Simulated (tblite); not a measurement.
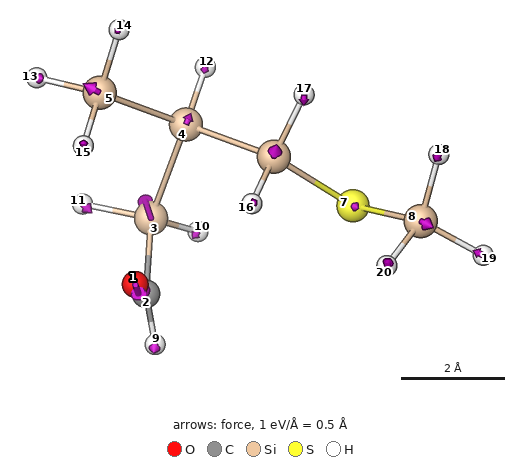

Starting geometry of CH₁₂OSSi₅ with the computed forces as purple arrows. A ball-and-stick model, seen at a tilt.

All numbers below come from GFN2-xTB geometry optimisation, gas phase in tblite 0.8.0. 

Q: Is this structure relaxed? If not, where do the atoms go?

A: It isn't relaxed: the largest force vector, on a Si atom, is 2.18 eV/Å. The final displacements have little in common with the starting forces (cosine between the two patterns 0.11). The largest move after the best rigid fit is that of an H atom, 1.19 Å. By element the largest moves are H 1.19 Å, O 0.95 Å, C 0.64 Å, Si 0.50 Å, S 0.32 Å. Among the contacts that change: Si–Si 2.264 → 2.335 Å, C–Si 1.860 → 1.917 Å, Si–Si 2.279 → 2.327 Å, S–Si 2.148 → 2.178 Å. Bond angles that change, for instance: C–Si–Si 110.6° → 94.6°, Si–Si–H 110.0° → 125.2°, Si–Si–H 109.3° → 118.5°. Among other motions, groups turn about Si–Si by about 25°. The energy falls by 0.492 eV in 182 geometry steps.

Time and hardware: the GFN2-xTB geometry optimisation behind this (20 atoms in its input) took 4.9 s of wall time on one thread of Arm Neoverse N1, with a peak memory of 0.18 GiB. The host was shared with other jobs, which can slow a run.
